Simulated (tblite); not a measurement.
## Geometry relaxation of C4H10O3Si2 (part 1 of 2)

System: C4H10O3Si2.
Method: GFN2-xTB geometry optimisation, gas phase (tblite 0.8.0).

It belongs to a series of runs on one base structure; here: H on C replaced by OC2H5.

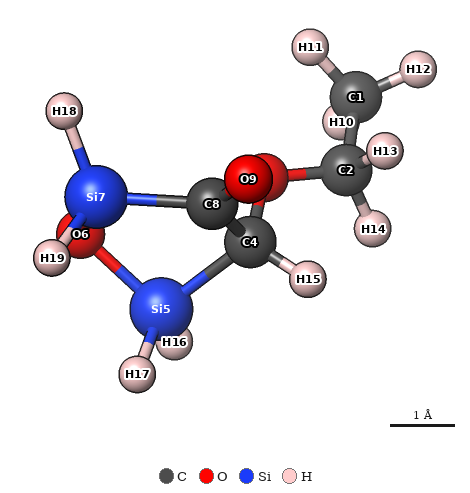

Figure 1. The input geometry (ball-and-stick view, seen at a tilt; atoms are numbered from 1 in the order of the input). Bond lengths as drawn: C–C 1.49 to 1.54 Å, C–H 1.08 to 1.12 Å, C–O 1.22 to 1.39 Å, C–Si 1.85 to 1.87 Å, H–Si 1.46 to 1.49 Å and O–Si 1.72 to 1.75 Å.

**Input file**
```
{"job": {"kind": "relax", "xc": "GFN2-xTB", "basis": "xTB"}, "charge": 0, "multiplicity": 1}
C      2.982200    -0.385900    -0.504100
C      1.868700     0.125600     0.422500
O      0.638300    -0.122600    -0.119200
C     -0.420200     0.318100     0.659200
Si    -1.631800    -1.095100     0.879400
O     -2.110300    -1.306900    -0.788300
Si    -2.465400     0.331100    -1.176400
C     -1.225000     1.265300    -0.167300
O     -1.122100     2.476500    -0.218100
H      3.139800    -1.454700    -0.288700
H      2.613900    -0.217400    -1.553300
H      3.882300     0.207300    -0.396900
H      2.020000     1.232400     0.464800
H      2.012700    -0.321000     1.436500
H     -0.118400     0.789600     1.624900
H     -1.021800    -2.308200     1.426200
H     -2.845200    -0.686400     1.588100
H     -2.351600     0.606400    -2.609700
H     -3.856100     0.555200    -0.687000
```

The first line tells a small driver script what to run in tblite; the rest is the geometry in Å.

Hardware: 1 CPU thread, shared host.

Run as:
```bash
OMP_NUM_THREADS=1 python <driver script> task.json out
```

**Log**
```
step      E/eV     max force
  0    -798.52894    2.900
  1    -798.89849    1.864
  2    -799.00950    1.983
  3    -799.07480    0.641
  4    -799.11090    0.599
  5    -799.16283    0.605
  6    -799.19052    0.512
  7    -799.21716    0.392
  8    -799.24230    0.342
  9    -799.27268    0.463
 10    -799.30767    0.597
 11    -799.34367    0.512
 12    -799.37582    0.380
 13    -799.40422    0.386
 14    -799.42972    0.410
 15    -799.45261    0.421
 16    -799.46790    0.252
 17    -799.47907    0.262
 18    -799.49242    0.277
 19    -799.50824    0.411
 20    -799.52569    0.385
 21    -799.54171    0.264
 22    -799.55453    0.270
 23    -799.56342    0.335
 24    -799.57076    0.258
 25    -799.57767    0.182
 26    -799.58327    0.234
 27    -799.58889    0.177
 28    -799.59289    0.118
 29    -799.59620    0.126
 30    -799.59942    0.132
 31    -799.60242    0.157
 32    -799.60490    0.119
 33    -799.60701    0.100
 34    -799.60950    0.133
 35    -799.61307    0.185
 36    -799.61825    0.195
 37    -799.62159    0.131
 38    -799.62414    0.099
 39    -799.62580    0.089
 40    -799.62730    0.082
 41    -799.62898    0.107
 42    -799.63108    0.161
 43    -799.63348    0.173
 44    -799.63595    0.141
 45    -799.63798    0.101
 46    -799.63939    0.082
 47    -799.64061    0.096
 48    -799.64207    0.090
 49    -799.64380    0.104
 50    -799.64565    0.100
 51    -799.64779    0.129
 52    -799.65062    0.172
 53    -799.65423    0.155
 54    -799.65808    0.156
 55    -799.66133    0.154
 56    -799.66433    0.171
 57    -799.66735    0.146
 58    -799.67026    0.143
 59    -799.67253    0.113
 60    -799.67463    0.114
 61    -799.67649    0.102
 62    -799.67827    0.129
 63    -799.68004    0.109
 64    -799.68158    0.093
 65    -799.68299    0.087
 66    -799.68432    0.109
 67    -799.68541    0.095
 68    -799.68614    0.053
 69    -799.68666    0.051
 70    -799.68717    0.058
 71    -799.68781    0.081
 72    -799.68858    0.077
 73    -799.68949    0.080
 74    -799.69060    0.092
 75    -799.69180    0.099
 76    -799.69306    0.126
 77    -799.69450    0.122
 78    -799.69608    0.096
 79    -799.69772    0.078
 80    -799.69937    0.080
 81    -799.70113    0.097
 82    -799.70334    0.118
 83    -799.70660    0.149
 84    -799.71095    0.173
 85    -799.71040    0.407
 86    -799.71602    0.253
 87    -799.72077    0.114
 88    -799.72281    0.119
 89    -799.72564    0.185
 90    -799.72774    0.128
 91    -799.73014    0.114
 92    -799.73146    0.143
 93    -799.73337    0.081
 94    -799.73438    0.101
 95    -799.73646    0.112
 96    -799.73948    0.119
 97    -799.74095    0.122
 98    -799.74235    0.128
 99    -799.74350    0.081
100    -799.74414    0.078
101    -799.74483    0.062
102    -799.74526    0.073
103    -799.74564    0.064
104    -799.74627    0.064
105    -799.74744    0.071
106    -799.74841    0.064
107    -799.74927    0.063
108    -799.75006    0.070
109    -799.75100    0.083
110    -799.75207    0.092
111    -799.75294    0.082
112    -799.75346    0.076
113    -799.75391    0.069
114    -799.75437    0.077
115    -799.75511    0.063
116    -799.75582    0.069
117    -799.75676    0.068
118    -799.75753    0.066
119    -799.75818    0.062
120    -799.75877    0.059
121    -799.75927    0.048
122    -799.75960    0.040
123    -799.75979    0.030
124    -799.75989    0.022
125    -799.75997    0.018
126    -799.76005    0.022
127    -799.76013    0.026
128    -799.76022    0.028
129    -799.76029    0.023
130    -799.76034    0.019
131    -799.76038    0.013
132    -799.76041    0.013
133    -799.76045    0.014
134    -799.76048    0.012
135    -799.76049    0.010
```

**Trajectory as extended XYZ (Å, eV, eV/Å), 25 of the 136 frames kept, from step=0 to step=135**
```
19
Properties=species:S:1:pos:R:3:forces:R:3 step=0 energy=-798.52894
C     2.9822   -0.3859   -0.5041   -0.9450  -0.2520  -0.7950
C     1.8687    0.1256    0.4225    1.9470   1.0010   0.2660
O     0.6383   -0.1226   -0.1192    0.0210  -1.0680  -0.7210
C    -0.4202    0.3181    0.6592   -0.6570   0.8510   1.7940
Si   -1.6318   -1.0951    0.8794   -0.6490  -1.8250  -1.1780
O    -2.1103   -1.3069   -0.7883    0.2520   2.1690   1.9080
Si   -2.4654    0.3311   -1.1764   -1.3410  -1.9010  -1.4260
C    -1.2250    1.2653   -0.1673    0.0600   1.7070  -0.4110
O    -1.1221    2.4765   -0.2181    0.2950  -0.3650   0.5000
H     3.1398   -1.4547   -0.2887    0.1620   0.5430  -0.4710
H     2.6139   -0.2174   -1.5533    0.4120  -0.4830   0.9050
H     3.8823    0.2073   -0.3969    0.0910  -0.2300   0.2370
H     2.0200    1.2324    0.4648   -0.1480  -0.2870   0.4600
H     2.0127   -0.3210    1.4365   -0.2880   0.3080  -0.3620
H    -0.1184    0.7896    1.6249    0.2390  -0.1010  -0.5880
H    -1.0218   -2.3082    1.4262   -0.0890   0.1580  -0.3580
H    -2.8452   -0.6864    1.5881    0.0830  -0.0230   0.1440
H    -2.3516    0.6064   -2.6097    0.0710  -0.2500   0.2280
H    -3.8561    0.5552   -0.6870    0.4840   0.0480  -0.1300
19
Properties=species:S:1:pos:R:3:forces:R:3 step=6 energy=-799.19052
C     2.9710   -0.3793   -0.5189   -0.1570  -0.0270  -0.1000
C     1.8961    0.1635    0.4190    0.1560   0.0320   0.0880
O     0.6204   -0.1753   -0.0712    0.0000  -0.0990  -0.2670
C    -0.4753    0.3316    0.6960    0.1200   0.2500   0.1590
Si   -1.6449   -1.1513    0.8972    0.0770  -0.0090  -0.2420
O    -2.1224   -1.1923   -0.6865   -0.1250   0.1450   0.1280
Si   -2.5171    0.3086   -1.2512    0.1520  -0.0420   0.0060
C    -1.2584    1.3149   -0.2064    0.2910  -0.2540   0.3360
O    -1.0832    2.5037   -0.1647   -0.0280   0.2530  -0.0060
H     3.1581   -1.4355   -0.3480   -0.0850  -0.0220   0.0520
H     2.6281   -0.2645   -1.5446    0.0690   0.0850   0.0030
H     3.9007    0.1648   -0.3795   -0.0300   0.0110  -0.0050
H     2.0085    1.2574    0.5195   -0.1500  -0.0960  -0.1060
H     2.0089   -0.2787    1.4163    0.1300   0.0210   0.1980
H    -0.0831    0.8108    1.6009   -0.1950   0.1310  -0.1150
H    -1.0097   -2.3603    1.3663    0.0180  -0.1190  -0.2730
H    -2.8279   -0.7155    1.6190   -0.1550  -0.0900   0.3530
H    -2.3358    0.5426   -2.6660    0.0430  -0.2980  -0.0930
H    -3.8439    0.5639   -0.7046   -0.1310   0.1260  -0.1180
19
Properties=species:S:1:pos:R:3:forces:R:3 step=11 energy=-799.34367
C     2.9545   -0.3819   -0.5298    0.0580  -0.0090   0.0770
C     1.9002    0.1583    0.4315   -0.0820   0.0660  -0.0420
O     0.6209   -0.2039   -0.0468   -0.0660   0.0020   0.3470
C    -0.4621    0.3538    0.7185   -0.1270  -0.0800   0.0100
Si   -1.6430   -1.1506    0.9231   -0.0770   0.0890   0.2560
O    -2.1952   -1.1153   -0.6156   -0.0770  -0.1150  -0.1260
Si   -2.4905    0.3630   -1.2759   -0.0870  -0.0280   0.0050
C    -1.2167    1.3372   -0.1744   -0.2760   0.0860  -0.4230
O    -1.0707    2.5355   -0.1128    0.0330  -0.1660   0.1060
H     3.1243   -1.4413   -0.3674   -0.1020  -0.0810   0.0380
H     2.6473   -0.2493   -1.5645   -0.1040   0.1150   0.0940
H     3.8949    0.1361   -0.3744    0.0520   0.0710   0.0280
H     1.9438    1.2550    0.5045    0.1580   0.0340  -0.1370
H     2.0600   -0.2341    1.4562   -0.0420  -0.0430  -0.2380
H    -0.1027    0.9014    1.5915    0.1370  -0.1610   0.0990
H    -0.9969   -2.4335    1.1843   -0.0660   0.2660  -0.1930
H    -2.8156   -0.8058    1.7694    0.3830  -0.1530  -0.0450
H    -2.3017    0.3534   -2.7307    0.0560  -0.0960   0.3820
H    -3.8608    0.6313   -0.7940    0.2290   0.2010  -0.2350
19
Properties=species:S:1:pos:R:3:forces:R:3 step=17 energy=-799.47907
C     2.9359   -0.3823   -0.5241   -0.0430   0.0300  -0.0180
C     1.8891    0.1752    0.4319    0.0150  -0.0320   0.0050
O     0.5975   -0.2600    0.0484    0.1470   0.1000  -0.1270
C    -0.4854    0.3747    0.7441    0.1490  -0.2150  -0.0060
Si   -1.6454   -1.1303    0.9543   -0.0910  -0.1260   0.0660
O    -2.3097   -1.0665   -0.5374   -0.1710  -0.0120   0.0640
Si   -2.4719    0.3744   -1.2891   -0.0530   0.0570   0.0080
C    -1.2070    1.3488   -0.1878   -0.0580   0.0250   0.0270
O    -1.0718    2.5429   -0.0612   -0.1000  -0.0230  -0.1600
H     3.0470   -1.4550   -0.3774   -0.0010   0.0860  -0.0670
H     2.6307   -0.1921   -1.5476   -0.0260  -0.0330  -0.0750
H     3.8914    0.1143   -0.3519   -0.0990  -0.1190   0.0520
H     1.9355    1.2740    0.4308   -0.0590  -0.0370   0.0130
H     2.1079   -0.1946    1.4457   -0.0460   0.1520   0.0860
H    -0.1055    0.9263    1.6050   -0.0250  -0.0700   0.1520
H    -0.9934   -2.4172    0.9193    0.1840  -0.0510   0.1080
H    -2.6993   -0.9480    1.9552    0.0650   0.0450  -0.0130
H    -2.2242    0.1116   -2.6897    0.1590   0.0640  -0.0690
H    -3.8313    0.8131   -0.9760    0.0550   0.1580  -0.0460
19
Properties=species:S:1:pos:R:3:forces:R:3 step=22 energy=-799.55453
C     2.9098   -0.3751   -0.5320    0.0430  -0.0770   0.0130
C     1.8880    0.1971    0.4299   -0.0410   0.0810  -0.0190
O     0.6136   -0.2558    0.0440   -0.1900   0.0530  -0.0350
C    -0.4801    0.3340    0.7555   -0.1850   0.1460  -0.0210
Si   -1.6514   -1.1701    0.9615    0.0900   0.0750  -0.0720
O    -2.4477   -1.0516   -0.4672   -0.1010   0.0940   0.1000
Si   -2.4816    0.3635   -1.2935    0.0350   0.0160   0.0340
C    -1.2238    1.3207   -0.1813    0.1130  -0.2410   0.0450
O    -1.1135    2.5200   -0.1074    0.1280  -0.0460   0.1440
H     3.0008   -1.4468   -0.4102   -0.0930  -0.1770   0.0110
H     2.6013   -0.1698   -1.5543    0.1100   0.0660   0.0470
H     3.8726    0.0699   -0.3173    0.1590   0.1040  -0.1380
H     1.9342    1.2925    0.3948   -0.0800   0.1200  -0.0020
H     2.1015   -0.1187    1.4636    0.0130  -0.0100   0.0000
H    -0.1173    0.8471    1.6572   -0.0870  -0.0440  -0.1660
H    -0.9086   -2.4057    0.8594    0.0320  -0.0960   0.0610
H    -2.6142   -0.9873    2.0394   -0.0580  -0.0320   0.0480
H    -2.1060    0.0531   -2.6602    0.0550   0.0320   0.0060
H    -3.7875    0.9922   -1.0894    0.0590  -0.0620  -0.0570
19
Properties=species:S:1:pos:R:3:forces:R:3 step=28 energy=-799.59289
C     2.9030   -0.3772   -0.5267    0.0100   0.0530  -0.0770
C     1.8752    0.2240    0.4203    0.0310   0.0120  -0.0410
O     0.6017   -0.2515    0.0401    0.0510  -0.0070   0.0330
C    -0.5004    0.3141    0.7606    0.0530  -0.0220  -0.0030
Si   -1.6530   -1.1920    0.9699   -0.0400   0.0200   0.0490
O    -2.5623   -0.9922   -0.3796   -0.0230   0.0130  -0.0580
Si   -2.4658    0.3642   -1.2997   -0.0120   0.0190   0.0110
C    -1.2136    1.2950   -0.1697   -0.0490   0.0560  -0.0700
O    -1.0883    2.4926   -0.0763    0.0770   0.0110   0.0470
H     2.9426   -1.4598   -0.4243   -0.0200   0.0830   0.0630
H     2.6248   -0.1425   -1.5483   -0.0480   0.0000  -0.1080
H     3.8847    0.0471   -0.3375    0.0170  -0.0470   0.0990
H     1.8998    1.3228    0.3675    0.0060  -0.0180  -0.0460
H     2.1001   -0.0701    1.4596   -0.0750   0.0030  -0.0340
H    -0.1514    0.8350    1.6542    0.0510  -0.0150   0.0640
H    -0.8807   -2.4100    0.8070   -0.0640  -0.0200   0.0140
H    -2.5593   -1.0512    2.1037   -0.0290  -0.0560   0.0250
H    -2.0255   -0.0088   -2.6355    0.0310   0.0060   0.0820
H    -3.7415    1.0699   -1.1928    0.0340  -0.0910  -0.0490
19
Properties=species:S:1:pos:R:3:forces:R:3 step=34 energy=-799.60950
C     2.8981   -0.3608   -0.5447   -0.0450  -0.0210   0.0850
C     1.8700    0.2474    0.3985   -0.0380  -0.0010  -0.0110
O     0.6003   -0.2597    0.0432    0.0020   0.0180  -0.0420
C    -0.5012    0.3015    0.7670    0.0430  -0.1100   0.0610
Si   -1.6714   -1.1947    0.9796   -0.0050   0.0050   0.0620
O    -2.6258   -0.9492   -0.3318    0.0180  -0.0150  -0.0020
Si   -2.4524    0.3686   -1.2932    0.0860   0.0570   0.0310
C    -1.1991    1.2951   -0.1568   -0.0780   0.0670  -0.0260
O    -1.0468    2.4883   -0.0489    0.0100   0.0190  -0.0460
H     2.8982   -1.4395   -0.4165    0.0080  -0.0350  -0.0790
H     2.6315   -0.1265   -1.5742    0.0870  -0.0090   0.0930
H     3.8924    0.0191   -0.3171   -0.0930   0.0330  -0.0530
H     1.8822    1.3443    0.3277   -0.0320  -0.0010  -0.0260
H     2.0857   -0.0360    1.4429    0.0630   0.0670  -0.0510
H    -0.1510    0.8149    1.6650    0.0600  -0.0260   0.0730
H    -0.9089   -2.4118    0.7704   -0.0460  -0.0420  -0.0100
H    -2.5365   -1.1197    2.1522   -0.0200   0.0120  -0.0290
H    -1.9584   -0.0553   -2.5896    0.0690  -0.0210  -0.0240
H    -3.7166    1.0832   -1.2812   -0.0920   0.0030  -0.0060
19
Properties=species:S:1:pos:R:3:forces:R:3 step=39 energy=-799.62580
C     2.8861   -0.3553   -0.5498    0.0210  -0.0110  -0.0330
C     1.8530    0.2740    0.3680   -0.0010  -0.0110  -0.0100
O     0.5890   -0.2533    0.0286   -0.0340  -0.0360   0.0430
C    -0.4994    0.2815    0.7900   -0.0430   0.0500   0.0150
Si   -1.6917   -1.2001    0.9972    0.0030  -0.0100  -0.0300
O    -2.6587   -0.9062   -0.2952    0.0250  -0.0280   0.0070
Si   -2.4300    0.3859   -1.2821   -0.0500  -0.0460   0.0070
C    -1.1891    1.3036   -0.1285    0.0120  -0.0270   0.0840
O    -0.9935    2.4911   -0.0433    0.0360  -0.0050   0.0170
H     2.8632   -1.4355   -0.4340    0.0090  -0.0100   0.0010
H     2.6652   -0.1172   -1.5855   -0.0170   0.0330  -0.0300
H     3.8773    0.0109   -0.3016    0.0260   0.0170   0.0090
H     1.8514    1.3698    0.2765    0.0000  -0.0090  -0.0810
H     2.0877    0.0231    1.4148   -0.0230   0.0180   0.0280
H    -0.1182    0.7622    1.6965   -0.0530   0.0100  -0.0010
H    -0.9698   -2.4369    0.7595    0.0010  -0.0340  -0.0290
H    -2.5460   -1.1698    2.1777   -0.0170   0.0770  -0.0110
H    -1.8666   -0.0796   -2.5391    0.0420   0.0200  -0.0010
H    -3.7197    1.0609   -1.3572    0.0630   0.0020   0.0150
19
Properties=species:S:1:pos:R:3:forces:R:3 step=45 energy=-799.63798
C     2.8803   -0.3518   -0.5640   -0.0360   0.0130   0.0220
C     1.8349    0.2867    0.3393   -0.0160   0.0300  -0.0210
O     0.5668   -0.2614    0.0379    0.0490  -0.0270   0.0400
C    -0.5130    0.2645    0.8225    0.0390  -0.0300  -0.0080
Si   -1.7027   -1.2180    1.0043   -0.0260  -0.0400   0.0380
O    -2.6686   -0.9113   -0.2834    0.0130  -0.0120  -0.0740
Si   -2.4105    0.3798   -1.2609    0.0340   0.0300  -0.0510
C    -1.1893    1.2998   -0.0856    0.0560  -0.0240  -0.0800
O    -0.9378    2.4789   -0.0340   -0.0110  -0.0320   0.0600
H     2.8517   -1.4331   -0.4533    0.0060   0.0250  -0.0170
H     2.6829   -0.0980   -1.6028   -0.0120  -0.0350   0.0320
H     3.8686    0.0124   -0.2912   -0.0480  -0.0220  -0.0120
H     1.8272    1.3757    0.1887   -0.0470   0.0140   0.0200
H     2.0719    0.0849    1.3986    0.0100   0.0300  -0.0780
H    -0.1262    0.7263    1.7344    0.0010   0.0210   0.0360
H    -1.0103   -2.4717    0.7541   -0.0060   0.0360   0.0100
H    -2.5682   -1.1405    2.1738   -0.0120   0.0070   0.0330
H    -1.7721   -0.0623   -2.4935   -0.0100   0.0070   0.0300
H    -3.6954    1.0483   -1.3924    0.0180   0.0080   0.0230
19
Properties=species:S:1:pos:R:3:forces:R:3 step=51 energy=-799.64779
C     2.8627   -0.3437   -0.5775    0.0080   0.0300  -0.0190
C     1.8126    0.3128    0.3052    0.0180  -0.0390   0.0450
O     0.5607   -0.2958    0.0667    0.0050  -0.0190   0.0330
C    -0.5138    0.2343    0.8519   -0.0210  -0.0410  -0.0030
Si   -1.7319   -1.2302    1.0148    0.0300   0.0270   0.0030
O    -2.6643   -0.9134   -0.2960   -0.0030   0.0070   0.0140
Si   -2.3768    0.3837   -1.2575    0.1290   0.0020   0.0010
C    -1.1571    1.2790   -0.0624   -0.1080   0.0530   0.0190
O    -0.8896    2.4541    0.0072    0.0010   0.0060  -0.0020
H     2.8307   -1.4252   -0.4709   -0.0590   0.0320   0.0460
H     2.6884   -0.0936   -1.6188   -0.0130  -0.0080  -0.0530
H     3.8475    0.0094   -0.2849    0.0190   0.0200  -0.0310
H     1.7703    1.3962    0.1118   -0.0570  -0.0740  -0.0190
H     2.0736    0.1634    1.3639    0.0500   0.0550   0.0530
H    -0.1366    0.6960    1.7713    0.0410  -0.0580  -0.0300
H    -1.0540   -2.4877    0.7520   -0.0090   0.0020   0.0480
H    -2.5919   -1.1204    2.1892   -0.0080  -0.0190  -0.0390
H    -1.6817   -0.0557   -2.4555   -0.0220  -0.0180  -0.0780
H    -3.6585    1.0459   -1.4181   -0.0020   0.0420   0.0120
19
Properties=species:S:1:pos:R:3:forces:R:3 step=56 energy=-799.66433
C     2.8420   -0.3286   -0.5989   -0.0070  -0.0060   0.0200
C     1.7935    0.3266    0.2869   -0.0300   0.0240  -0.0240
O     0.5694   -0.3635    0.1295   -0.0210  -0.0080   0.0400
C    -0.5115    0.1945    0.8781    0.0160   0.0600   0.0440
Si   -1.7606   -1.2354    1.0208   -0.0030  -0.0100  -0.0270
O    -2.6156   -0.9344   -0.3454   -0.0020   0.0090   0.0280
Si   -2.3113    0.3857   -1.2735   -0.0870  -0.0260   0.0120
C    -1.1351    1.2584   -0.0300    0.1690  -0.0170  -0.0150
O    -0.8556    2.4289    0.0645   -0.0590   0.0580   0.0060
H     2.7971   -1.4068   -0.4681    0.0200   0.0030   0.0300
H     2.6722   -0.1055   -1.6494   -0.0380   0.0310   0.0560
H     3.8260    0.0271   -0.3071    0.0290   0.0000  -0.0720
H     1.6656    1.3879    0.0338    0.0300   0.0140  -0.0510
H     2.1078    0.2715    1.3433   -0.0320  -0.0290  -0.0390
H    -0.1366    0.6456    1.8017    0.0220  -0.0070   0.0650
H    -1.0935   -2.5026    0.8077    0.0080  -0.0910   0.0480
H    -2.6455   -1.0679    2.1695   -0.0410  -0.0370  -0.0560
H    -1.6177   -0.0268   -2.4843   -0.0410   0.0080  -0.0070
H    -3.6003    1.0543   -1.3864    0.0680   0.0240  -0.0580
19
Properties=species:S:1:pos:R:3:forces:R:3 step=62 energy=-799.67827
C     2.8266   -0.3190   -0.6106   -0.0010  -0.0090  -0.0150
C     1.7766    0.3429    0.2665    0.0240  -0.0100  -0.0020
O     0.5783   -0.4055    0.1800    0.0130   0.0500   0.0020
C    -0.5007    0.1727    0.9111   -0.0170  -0.0030  -0.0100
Si   -1.7709   -1.2452    1.0202    0.0150  -0.1090   0.0680
O    -2.5897   -0.9454   -0.3669    0.0340  -0.0160  -0.0040
Si   -2.2670    0.3834   -1.2737    0.0340   0.0340  -0.0360
C    -1.0953    1.2408   -0.0084   -0.0550   0.0320   0.0110
O    -0.8489    2.4185    0.1005    0.0170  -0.0360   0.0420
H     2.7813   -1.3942   -0.4564    0.0410   0.0040  -0.0160
H     2.6416   -0.1057   -1.6594   -0.0260  -0.0410  -0.0110
H     3.8178    0.0395   -0.3458   -0.0240   0.0180  -0.0120
H     1.6021    1.3837   -0.0402    0.0270  -0.0150  -0.0050
H     2.1116    0.3483    1.3156    0.0090   0.0240   0.0170
H    -0.1328    0.6014    1.8497    0.0040   0.0400   0.0140
H    -1.1199   -2.5386    0.8753   -0.0530   0.0720   0.0050
H    -2.6999   -1.0483    2.1290   -0.0230  -0.0390  -0.0270
H    -1.5835   -0.0001   -2.4997   -0.0210  -0.0300   0.0140
H    -3.5370    1.0802   -1.3945    0.0030   0.0360  -0.0360
```

Cost: the GFN2-xTB geometry optimisation behind this (19 atoms in its input) needed 1.1 s on one thread of Arm Neoverse V2, with a peak memory of 0.18 GiB. The machine was shared, so the time is rough.
